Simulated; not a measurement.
**C2HFMgO: density, localisation and related maps**

Input file:

```
crystal:
  periodic: [false, false, false]
  atoms:
    - symbol: C
      position_ang: [0.000000, 0.000000, -2.155881]
    - symbol: C
      position_ang: [0.000000, 0.000000, -0.941429]
    - symbol: F
      position_ang: [0.000000, 0.000000, 3.873390]
    - symbol: Mg
      position_ang: [0.000000, 0.000000, 2.121295]
    - symbol: O
      position_ang: [0.000000, 0.000000, 0.329793]
    - symbol: H
      position_ang: [0.000000, 0.000000, -3.227168]
basis:
  gaussian:
    orbitals: def2-TZVPD
hamiltonian:
  xc: {name: PBE0}
output:
  forces: true
  orbitals: {seedname: orbitals}
```

Run with:

```sh
dft run input.yaml --threads 2 --pin off --max-ram 4350MiB --events-out events.jsonl --progress --plain --runs-dir runs
```

Geometry: PBE0-D3(BJ)/def2-SVP.

Computed with isolated molecule in a Gaussian basis; Kohn-Sham density functional theory, functional PBE0.

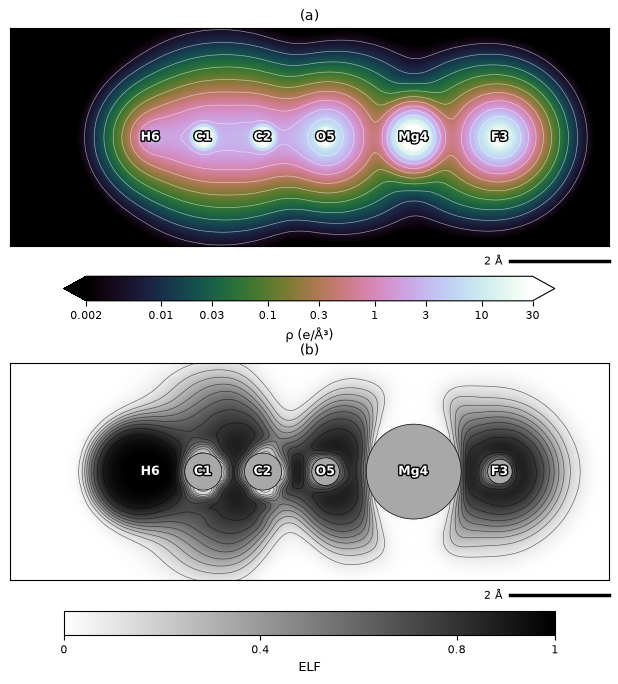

Figure 1. (a) total electron density; (b) electron localisation function on a plane that holds the molecular axis. Grey discs cover the atomic cores in the ELF map.

Read the bonding off the picture.

The plane passes through C, F, Mg, O and H nuclei.
C–C (1.21 Å): ρ at the midpoint is about 2.7 e/Å³; the ELF peaks at about 0.80 between the atoms: a short, multiple covalent bond.
C–O (1.27 Å): the density is about 2.8 e/Å³ at the midpoint; the ELF peaks at about 0.90 between the atoms (a short, strongly polar bond).
Mg–F (1.75 Å): the density is about 0.64 e/Å³ at the midpoint; the ELF peaks at about 0.85 in the valence shell of F, 0.6 Å from its nucleus, and is about 0.15 at the midpoint; a closed-shell, largely ionic contact.
Mg–O (1.79 Å): the density is about 0.58 e/Å³ at the midpoint; the ELF peaks at about 0.80 in the valence shell of O, 0.5 Å from its nucleus, and is about 0.25 at the midpoint: a closed-shell, largely ionic contact.
C–H (1.07 Å): ρ at the midpoint is about 2.1 e/Å³; the ELF climbs to about 1 towards the hydrogen, as it does in any bond to H (a covalent bond by its length).

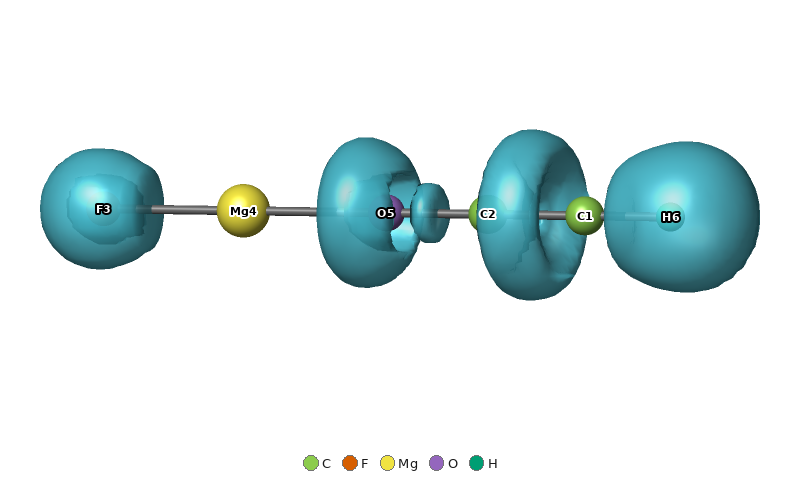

Figure 2. Isosurface of the electron localisation function at 0.8 (cyan), seen from one side. Only the valence region is drawn (cores and ρ < 0.01 e/Å³ removed).

Where are the electrons localised?

At this value the surface marks out one region between bonded C–C atoms (shared pairs), one region between bonded C–O atoms (shared pairs), one region around a hydrogen nucleus, one region wrapped around F (its valence shell) and one region wrapped around O (its valence shell).

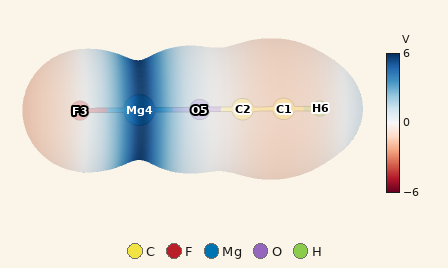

Figure 3. The molecular electrostatic potential painted on the density surface at 0.001 e/bohr³, seen across its widest extent; the colour scale runs from red (negative) to blue (positive).

Which sites attract a positive test charge, and which a negative one?

A positive charge is drawn to the negative regions and a negative charge to the positive ones. The most negative region (about −1.4 V) lies over F3, the most positive (about +5.8 V) over Mg4.

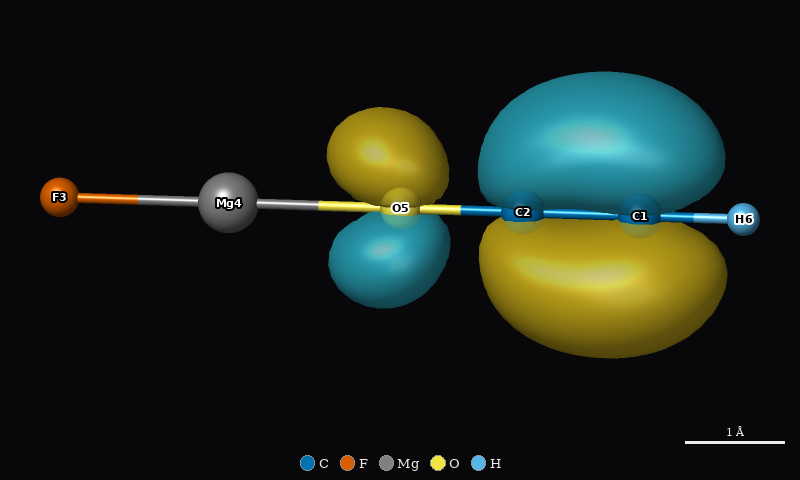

Figure 4. The HOMO at ±0.15 Å⁻³ᐟ² (yellow and cyan are the two phases), seen from one side.

Describe this orbital and give its energy.

Its weight (Hirshfeld) is mainly on C1 (about 45 %), C2 (about 30 %) and O5 (about 20 %); π-bonding across C1–C2. It is one of a degenerate set, so its orientation is arbitrary. Its energy is −6.56 eV.

Cost: the run behind this (6 atoms in its input) needed 13 s on 2 threads of Intel Xeon at 2.5 GHz (Skylake/Cascade Lake). The host was shared, so the time is rough. The program was a development build.
